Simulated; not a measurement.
# Lattice dynamics of RbPt (built on the sites of a database entry of LiPt), part 2 of 2

Wanted: phonon frequencies of RbPt (built on the sites of a database entry of LiPt) and what follows from them.

DFT PBEsol, scalar-relativistic, plane waves, PAW.

So far. Step 4 (Tight relaxation): The forces vanish by symmetry and the pressure is 0.002 GPa, within the tolerances set. The cell now holds 21.74 Å³/atom. The relaxed cell has a = 3.042, c = 5.426 Å (conventional setting).

The structure was built from a prototype and need not be the compound's stable phase.

## Step 5: Linear response at the zone centre

The zone centre comes first: it holds the modes that light can see, as far as symmetry allows. No field response is asked, since the mesh shows no gap.

File input.yaml:

```yaml
crystal:
  lattice:
    - [3.0415158778, 0.0, 0.0]
    - [-1.5207579389, 2.6340300162, 0.0]
    - [0.0, 0.0, 5.4261023102]
  atoms:
    - { symbol: Rb, position: [0.0, 0.0, 0.5] }
    - { symbol: Pt, position: [0.6666666667, 0.3333333333, 0.0] }
kpoints:
  mp_grid: { grid: [15, 15, 8] }
hamiltonian:
  xc: pbesol
scf:
  occupations: { method: methfessel_paxton, width: 0.2 }
output:
  eigenvalues: true
phonons:
  method: dfpt
```

On the command line:

```bash
> dft run input.yaml --threads 8 --pin off --max-ram 14336MiB --backend cpu --events-out ev --progress --plain --runs-dir out
```

Numbers of over 12 decimals in the logs are rounded to 6 here.

The program printed:

```text
zone centre: on kpoints.mp_grid the ground state, and the responses unless they are solved on pairs of k-points, stand on 320 of the mesh's 1800 k-points, reduced under 4 symmetry operations, with k and −k counted as one. Each operation leaves every solved displacement unchanged or reverses it
[...]
Crystal: 2 atoms, lattice volume = 43.471 Å³
Basis set: ecut = 420 eV, 859 PW (Γ), exchange–correlation on 48×48×80 points (8 copies of the dense FFT grid, shifted against one another)
Bands: 18, of which v1, the nominal top of the filled ones, is band 14 counted from 1 (13 counted from 0)
Symmetry: 12 space group operations
k-points: 320 of 1800 (irreducible under 4 space group operations, time reversal used)
[...]
SCF iter   1: F=—  HF=-15599.773158 eV  |F-HF|=—  |Δ(HF+E_count)|=         —  Δρ=4.88e-3  dr2=5.23e-3  ethr=1.77e-3  ⟨swp⟩=5.6  Hψ=30040  notcnv=0
[...]
SCF iter  11: F=-15599.772865 eV  HF=-15599.772865 eV  |F-HF|=5.46e-12  |Δ(HF+E_count)|=    0.00e0  S|Δr|=    0.00e0  Δρ=8.21e-8  dr2=3.33e-12  ethr=1.00e-12  ⟨swp⟩=7.1  Hψ=26902  notcnv=0
SCF 1 converged in 11 iterations: F = -15599.772865 eV  dr2 = 3.33e-12
[...]
DFPT response loops at Γ: preconditioner auto → Kerker (q_TF=auto, 2.520 Å⁻¹) (partly filled bands, converged f_vac=0.000); β = 1.00, the filter's whole step (`scf.mixing.beta` (0.50) is not read by the response loops under this deck's `scf.mixing.preconditioner`; to damp them name `kerker` or `kerker_dos`, under which they read `scf.mixing.beta`, and type it under 1.00, their step now; both keys bind the ground state too); Broyden in place of MSR1
SCF converged after 11 iterations
[...]
Free energy (F): -15599.772865 eV
[...]
Internal energy: -15599.767923 eV  (E = F + TS)
E sigma→0 (E₀):  -15599.771630 eV
Entropy (-TS):   -0.004942 eV (-2.471 meV/atom)
Fermi energy:    13.993796 eV
[...]
--- Band table (eV; the first three rows and the last of 320) ---
  k-point 0: bands = [... 10 lower, 11.7515, 11.7515, 12.9783, 12.9783, 15.9231, 16.8307, 19.7450, 19.7450]
  k-point 1: bands = [... 10 lower, 11.7484, 11.7484, 12.9785, 12.9785, 15.6502, 16.7118, 19.7707, 19.7707]
  k-point 2: bands = [... 10 lower, 11.7410, 11.7410, 12.9787, 12.9787, 14.8507, 16.5608, 19.8355, 19.8355]
  k-point 319: bands = [... 10 lower, 11.4468, 11.7500, 12.2333, 14.8592, 17.1458, 18.3321, 18.8282, 19.5220]
--- Phonons (Γ-DFPT): 4 representative perturbations + reference, on 320 of 1800 k-points (Σ response iterations 12) ---
  k mesh reduced under 4 symmetry operations, with k and −k counted as one. Each operation leaves every solved displacement unchanged or reverses it
  ASR residual: 9.884e-5 → 0.000e0 eV/Å²; symmetrization residual: 3.315e-5 eV/Å²
  ASR residual per site (eV/Å²): 9.88e-5 5.77e-5
  Γ frequencies (cm⁻¹): 0.00 0.00 0.00 36.09 36.09 133.08
  non-analytic LO–TO correction: not included (Born effective charges unavailable; polar crystals: no LO–TO splitting at Γ)
```

It took 8.7 s on 8 threads of Intel Xeon 6975P-C (Granite Rapids), shared host; peak memory 0.97 GiB.

Numbers from this step:

```yaml
sum_rule_residual_before_enforcement: 9.88e-5 eV/Å²
point_group: -6m2
highest_optical_mode_at_the_zone_centre_no_lo_to_term: 133.1 cm⁻¹
lowest_optical_zone_centre_mode: 36.09 cm⁻¹
```

Patterns of degenerate modes are one choice out of their space. Modes at Γ, with each element's share of the kinetic energy:

| mode | frequency (cm⁻¹) | symmetry | Rb % | Pt % |
| --- | --- | --- | --- | --- |
| 1 | 0.0 | acoustic | 30 | 70 |
| 2 | 0.0 | acoustic | 30 | 70 |
| 3 | 0.0 | acoustic | 30 | 70 |
| 4 | 36.1 | E' | 70 | 30 |
| 5 | 36.1 | E' | 70 | 30 |
| 6 | 133.1 | A2'' | 70 | 30 |

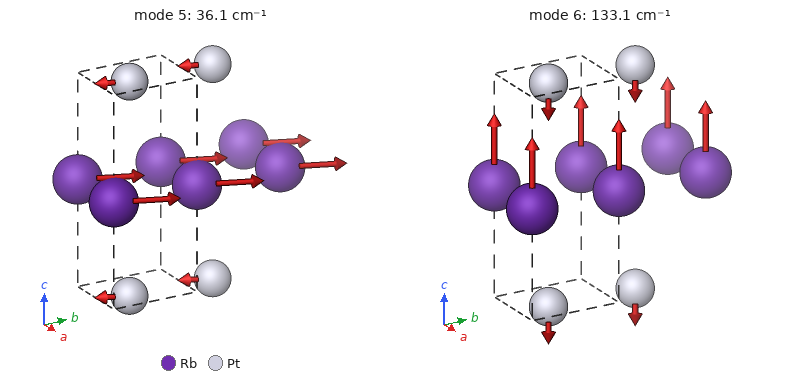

Displacement patterns of modes 5 and 6 at Γ; arrows are exaggerated. 1×2×1 cells are drawn. Some periodic images of atoms are drawn too.

Before it was imposed, the acoustic sum rule was missed by 9.9e-5 eV/Å². Small misses are needed for a sound result but don't prove that mesh and cutoff are converged. The lowest optical mode is real, 36.1 cm⁻¹.

## Step 6: The dispersion

Stability and thermal properties need the whole zone. Linear response on a 3×3×2 q mesh gives force constants as far as a supercell of that size would.

input.yaml, the sections that differ from step 5:

```yaml
phonons:
  method: dfpt
  qmesh: [3, 3, 2]
  temperatures: { t_max: 1000, t_step: 50 }
  qpath:
    path:
      - [[0.0, 0.0, 0.0], [0.5, 0.0, 0.0], [0.33333333, 0.33333333, 0.0], [0.0, 0.0, 0.0], [0.0, 0.0, 0.5], [0.5, 0.0, 0.5], [0.33333333, 0.33333333, 0.5], [0.0, 0.0, 0.5]]
      - [[0.5, 0.0, 0.5], [0.5, 0.0, 0.0]]
      - [[0.33333333, 0.33333333, 0.5], [0.33333333, 0.33333333, 0.0]]
    npoints: 10
# crystal, kpoints, hamiltonian, scf, output: as in step 5
```

The program printed:

```text
[...]
Crystal: 2 atoms, lattice volume = 43.471 Å³
Basis set: ecut = 420 eV, 859 PW (Γ), exchange–correlation on 48×48×80 points (8 copies of the dense FFT grid, shifted against one another)
Bands: 18, of which v1, the nominal top of the filled ones, is band 14 counted from 1 (13 counted from 0)
Symmetry: 12 space group operations
k-points: 135 of 1800 (time reversal used)
[...]
SCF iter   1: F=—  HF=-15599.773188 eV  |F-HF|=—  |Δ(HF+E_count)|=         —  Δρ=4.88e-3  dr2=5.23e-3  ethr=1.77e-3  ⟨swp⟩=5.6  Hψ=12660  notcnv=0
[...]
SCF iter  11: F=-15599.772865 eV  HF=-15599.772865 eV  |F-HF|=3.64e-12  |Δ(HF+E_count)|=  3.64e-12  S|Δr|=    0.00e0  Δρ=8.24e-8  dr2=3.34e-12  ethr=1.00e-12  ⟨swp⟩=7.0  Hψ=11336  notcnv=0
SCF 1 converged in 11 iterations: F = -15599.772865 eV  dr2 = 3.34e-12
[...]
phonons: the bands overlap, so this run is a metal and interpolates without the dipole-dipole term. If the crystal is really an insulator or semiconductor, its LO-TO splitting is missing
NSCF: frozen V_eff on 135 k-points
WARN: eigensolver did not converge in 4 slots of this pass, the one above among them; of largest residual over every band (k=25): 1 band(s) unlocked (lowest unlocked band 17, counted from 0; max residual 1.23e-5 eV among the unlocked bands, 1.23e-5 eV over every band); of lowest unlocked band (k=25): band 17
[...]
DFPT response loops at q = (0, 0, 0) (fractional): preconditioner auto → Kerker (q_TF=auto, 2.520 Å⁻¹) (partly filled bands, converged f_vac=0.000); β = 1.00, the filter's whole step (`scf.mixing.beta` (0.50) is not read by the response loops under this deck's `scf.mixing.preconditioner`; to damp them name `kerker` or `kerker_dos`, under which they read `scf.mixing.beta`, and type it under 1.00, their step now; both keys bind the ground state too); Broyden in place of MSR1
[...]
SCF converged after 11 iterations
[...]
Free energy (F): -15599.772865 eV
[...]
Internal energy: -15599.767923 eV  (E = F + TS)
E sigma→0 (E₀):  -15599.771630 eV
Entropy (-TS):   -0.004942 eV (-2.471 meV/atom)
Fermi energy:    13.993796 eV
[...]
--- Band table (eV; the first three rows and the last of 135) ---
  k-point 0: bands = [... 10 lower, 11.7515, 11.7515, 12.9783, 12.9783, 15.9231, 16.8307, 19.7450, 19.7450]
  k-point 1: bands = [... 10 lower, 11.7484, 11.7484, 12.9785, 12.9785, 15.6502, 16.7118, 19.7707, 19.7707]
  k-point 2: bands = [... 10 lower, 11.7410, 11.7410, 12.9787, 12.9787, 14.8507, 16.5608, 19.8355, 19.8355]
  k-point 134: bands = [... 10 lower, 11.4124, 11.5349, 11.7112, 15.9784, 16.5352, 18.6569, 19.6492, 20.3659]
--- Phonons (Γ-DFPT): 4 representative perturbations + reference (Σ response iterations 12) ---
  ASR residual: 9.029e-5 → 0.000e0 eV/Å²; symmetrization residual: 3.561e-5 eV/Å²
  ASR residual per site (eV/Å²): 9.03e-5 2.26e-5
  Γ frequencies (cm⁻¹): 0.00 0.00 0.00 36.09 36.09 133.08
--- Phonons (arbitrary-q DFPT): 6 irreducible q on the 3×3×2 mesh ---
  q = [0.0000, 0.0000, 0.0000] (star 1, of the zone-centre solve; hermiticity 1.84e-5, symmetrization 2.29e-12): -0.00 -0.00 0.00 36.09 36.09 133.08
  q = [0.0000, 0.0000, -0.5000] (star 1, 4 solved perturbations in 910 linear systems a pass and spin channel, the states on 320 of 1800 k-point pairs; hermiticity 1.60e-12, symmetrization 1.68e-12): 19.62 19.62 32.02 32.02 93.13 121.29
  q = [0.0000, 0.3333, 0.0000] (star 6, 6 solved perturbations on 600 of 1800 k-point pairs; hermiticity 6.79e-6, symmetrization 1.28e-14): 19.98 23.71 37.60 94.58 113.27 180.72
[...]
sum rule: each row above includes the acoustic sum rule's correction from the zone centre's row sums; it moved no ω² by more than (0.54 cm⁻¹)²
  mesh force constants: q→R imaginary residual 1.74e-16; ASR residual 9.029e-5 → 0.000e0 eV/Å²; symmetrization residual 6.217e-15 eV/Å²
  interpolated dispersion: 93 rows × 6 modes
  density of states and harmonic sums: on the 24×24×12 q-mesh, interpolated from the force constants of a 3×3×2 supercell (no non-analytic term)
  largest difference from the sums on the solved wave vectors: F 8.31e-3 eV, S 1.05e-5 and C_V 5.37e-6 eV/K
  zero-point energy: 0.028970 eV/cell   skipped modes (ω ≤ 0): 389, of them read as no rigid motion or as one in doubt: 386 (9.692e-1 modes/cell left out, lowest -67.36 cm⁻¹)   left out of the sums: 1.62e-1 of the cell's modes: C_V's classical limit lies that fraction below 3 k_B per atom; for a crystal, a wire or a layer, F and S can be off by more, and a phonons.interpolated_qmesh denser along its periods is the remedy for the sampling
```

Wall time 56 s (8 threads); peak memory 1.4 GiB.

Numbers from this step:

```yaml
sum_rule_residual_before_enforcement: 9.03e-5 eV/Å²
lowest_frequency_on_the_path: -67.36 cm⁻¹
highest_frequency_on_the_path_or_at_a_solved_wavevector: 207.6 cm⁻¹
lowest_mode_on_the_q_mesh_acoustic_modes_at_gamma_apart: -67.36 cm⁻¹
```

Frequencies (cm⁻¹) solved at each irreducible wavevector; negative means imaginary. Frequencies by wavevector, by row:

| q in reciprocal lattice units | star | mode 1 | mode 2 | mode 3 | mode 4 | mode 5 | mode 6 |
| --- | --- | --- | --- | --- | --- | --- | --- |
| 0 0 0 | 1 | 0 | 0 | 0 | 36.1 | 36.1 | 133.1 |
| 0 0 -0.5 | 1 | 19.6 | 19.6 | 32 | 32 | 93.1 | 121.3 |
| 0 0.3333 0 | 6 | 20 | 23.7 | 37.6 | 94.6 | 113.3 | 180.7 |
| 0 0.3333 -0.5 | 6 | -44.6 | 29.9 | 91.9 | 93.3 | 96.9 | 180.9 |
| 0.3333 0.3333 0 | 2 | -26 | -16.1 | 39 | 105.4 | 173.4 | 173.5 |
| 0.3333 0.3333 -0.5 | 2 | -67.4 | -20.8 | 79.7 | 98.3 | 172.4 | 176.4 |

Interpolated from a 3×3×2 q mesh. Phonon branches along the path, in cm⁻¹:

| point | branch 1 | branch 2 | branch 3 | branch 4 | branch 5 | branch 6 |
| --- | --- | --- | --- | --- | --- | --- |
| Γ | 0 | 0 | 0 | 36 | 36 | 133 |
| M | 9 | 20 | 40 | 106 | 107 | 208 |
| K | -26 | -16 | 39 | 105 | 173 | 174 |
| Γ | 0 | 0 | 0 | 36 | 36 | 133 |
| A | 20 | 20 | 32 | 32 | 93 | 121 |
| L | -60 | 27 | 85 | 100 | 104 | 208 |
| H | -67 | -21 | 80 | 98 | 172 | 176 |
| A | 20 | 20 | 32 | 32 | 93 | 121 |
| jump to L | -60 | 27 | 85 | 100 | 104 | 208 |
| M | 9 | 20 | 40 | 106 | 107 | 208 |
| jump to H | -67 | -21 | 80 | 98 | 172 | 176 |
| K | -26 | -16 | 39 | 105 | 173 | 174 |

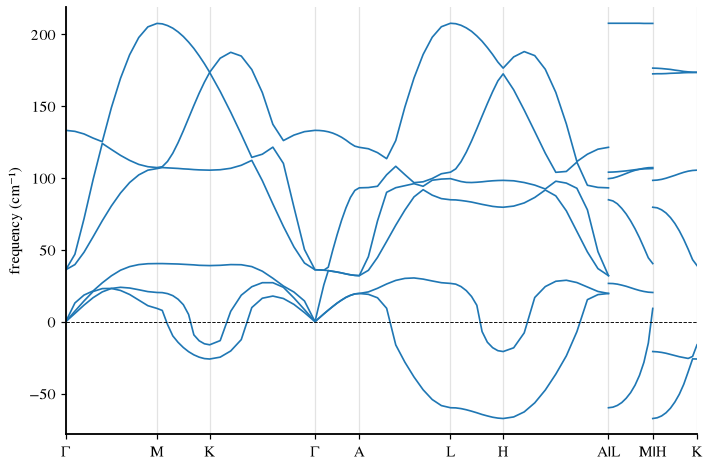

Phonon branches along the path.

Tetrahedra on a 24×24×12 mesh, mean over bins of 5 cm-1. Interpolated from a 3×3×2 q mesh. The phonon density of states by wavenumber; read off at these points:

| wavenumber (cm⁻¹) | phonon density of states (1/cm⁻¹/cell) |
| --- | --- |
| -68 | 0.00158 |
| -52 | 0.0171 |
| -38 | 0.0148 |
| -18 | 0.0187 |
| -2 | 0.00939 |
| 12 | 0.0238 |
| 22 | 0.0659 |
| 28 | 0.0624 |
| 48 | 0.0200 |
| 62 | 0.0221 |
| 78 | 0.0326 |
| 82 | 0.0365 |
| 92 | 0.0232 |
| 108 | 0.0655 |
| 112 | 0.0431 |
| 128 | 0.0237 |
| 142 | 0.0103 |
| 158 | 0.00891 |
| 178 | 0.0102 |
| 188 | 0.0290 |
| 192 | 0.0222 |
| 208 | 0.00758 |

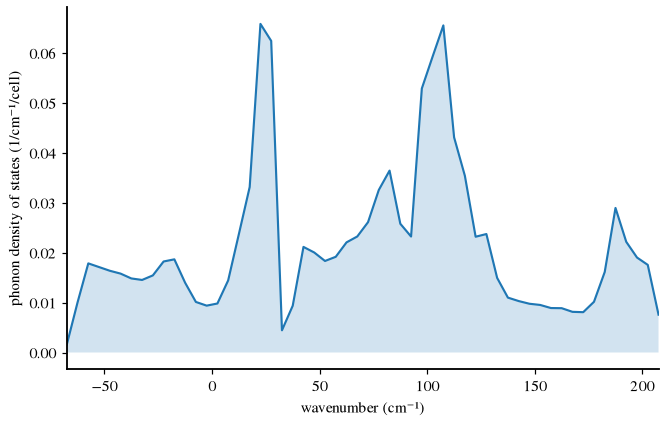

Phonon density of states against wavenumber.

The partial phonon density of states has structure finer than the step of the table below, so its rows give means over 20 cm⁻¹, whole bins alone (the curve runs from -77 to 223 cm⁻¹). Peaks (cm⁻¹: height): Pt -18.5: 0.0188, 25.0: 0.0725, 81.6: 0.0171, 106.2: 0.0389; Rb 49.5: 0.0171, 62.8: 0.0199, 72.2: 0.0212, 83.5: 0.0260, 108.1: 0.0309, 162.9: 0.0120, 187.4: 0.0275.

Phonopy on the run's constants, 21x21x11 mesh, Gaussian sigma 2.1 cm-1. Interpolated from a 3×3×2 q mesh. Partial phonon density of states against wavenumber; means over each step; values in 1/cm⁻¹/cell:

| wavenumber (cm⁻¹) | Pt | Rb |
| --- | --- | --- |
| -60 | 0.00788 | 0.00395 |
| -40 | 0.0113 | 0.00381 |
| -20 | 0.0156 | 0.00186 |
| 0 | 0.00821 | 6.3e-4 |
| 20 | 0.0439 | 0.00178 |
| 40 | 0.00726 | 0.00893 |
| 60 | 0.00745 | 0.0125 |
| 80 | 0.0108 | 0.0195 |
| 100 | 0.0268 | 0.0234 |
| 120 | 0.00959 | 0.0221 |
| 140 | 7.2e-4 | 0.0108 |
| 160 | 1.6e-4 | 0.00839 |
| 180 | 1.7e-4 | 0.0155 |
| 200 | 1.6e-4 | 0.0167 |

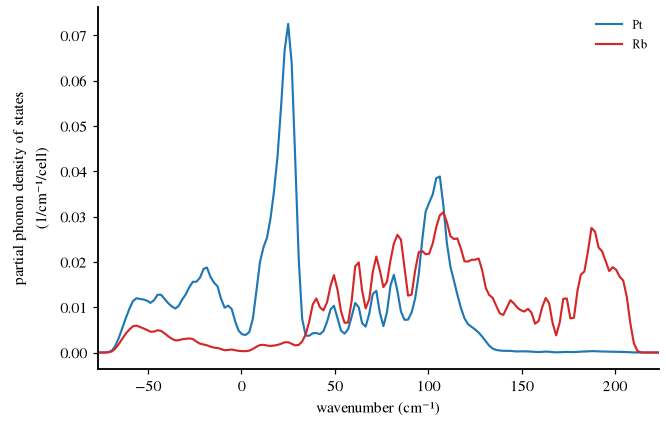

Partial phonon density of states against wavenumber.

Second derivatives of the energy by pair, one row for each kind of neighbour of each atom listed. Each entry sums the pair over the periodic images of the supercell that the q mesh stands for, and in a polar crystal it holds the long-range dipole part too. Force constants by pair, by row:

| atom | neighbour | distance (Å) | third of the trace (eV/Å²) | along the pair's line (eV/Å²) |
| --- | --- | --- | --- | --- |
| Rb1 | itself | 0 | 4.877 | – |
| Rb1 | Rb | 3.042 | -0.5368 | -2.264 |
| Rb1 | Pt | 3.232 | -0.2843 | -1.067 |
| Rb1 | Pt | 4.438 | 0.0134 | 0.0669 |
| Rb1 | Rb | 5.268 | -0.0191 | -0.027 |
| Rb1 | Pt | 5.38 | 0.0242 | 0.0352 |
| Rb1 | Rb | 5.426 | -0.0407 | -0.1724 |
| Rb1 | Rb | 6.22 | -0.0141 | -0.0255 |
| Pt2 | itself | 0 | 2.47 | – |
| Pt2 | Pt | 3.042 | -0.0664 | 0.1172 |
| Pt2 | Rb | 3.232 | -0.2843 | -1.067 |
| Pt2 | Rb | 4.438 | 0.0134 | 0.0669 |
| Pt2 | Pt | 5.268 | -0.1012 | -0.1932 |
| Pt2 | Rb | 5.38 | 0.0242 | 0.0352 |
| Pt2 | Pt | 5.426 | -0.0945 | -0.3087 |
| Pt2 | Pt | 6.22 | -0.0455 | -0.102 |

Symmetry leaves 6 wavevectors to solve. The lowest mode among them, the acoustic zeros apart, lies at q = (0.333, 0.333, -0.5) and is imaginary, 67.4i cm⁻¹, so the energy falls along it.

## Step 7: Summary of results

```json
{
 "space group after relaxation (within 0.01 Å)": "P-6m2",
 "volume per atom": "21.7 Å³",
 "electronic character": "no gap on this mesh",
 "highest optical mode at the zone centre (no LO-TO term)": "133 cm⁻¹",
 "lowest optical zone-centre mode": "36.1 cm⁻¹",
 "lowest mode on the q mesh (acoustic modes at Γ apart)": "-67.4 cm⁻¹",
 "highest frequency on the path or at a solved wavevector": "208 cm⁻¹",
 "imaginary modes on the 3×3×2 q mesh": "yes"
}
```

Modes are clearly imaginary (beyond 10i cm⁻¹) at 3 of the 6 irreducible wavevectors, most at q = (0.333, 0.333, -0.5) (67.4i cm⁻¹), so this structure is not a minimum of the energy. The optical modes at Γ span 36 to 133 cm⁻¹. The highest mode in this list at Γ, 133.1 cm⁻¹, has its largest share on Rb (70 % of the kinetic energy). With no gap, or one that is small against the smearing, the frequencies hang on the k mesh and the smearing, most of all near Kohn anomalies. The phonon runs are without spin polarisation, although the cell has an odd electron count. Spin-orbit coupling is left out, which can matter for the heavy elements here. A phonon run warned that its eigensolver left some bands unconverged in a pass. The starting cell was built on a prototype and not taken from a measurement, so the phase need not exist. These are harmonic frequencies at zero temperature: anharmonic shifts, linewidths and thermal expansion are left out.

[Logs are printed without paths, hosts, clocks, repeated set-up lines and the standing remarks that a program may print on its own settings, such as how far it seeks lower states.]

[Hosts, paths, dates, database ids (printed as entryN), source tags and the programs' standing remarks are cut or masked in the printed files.]
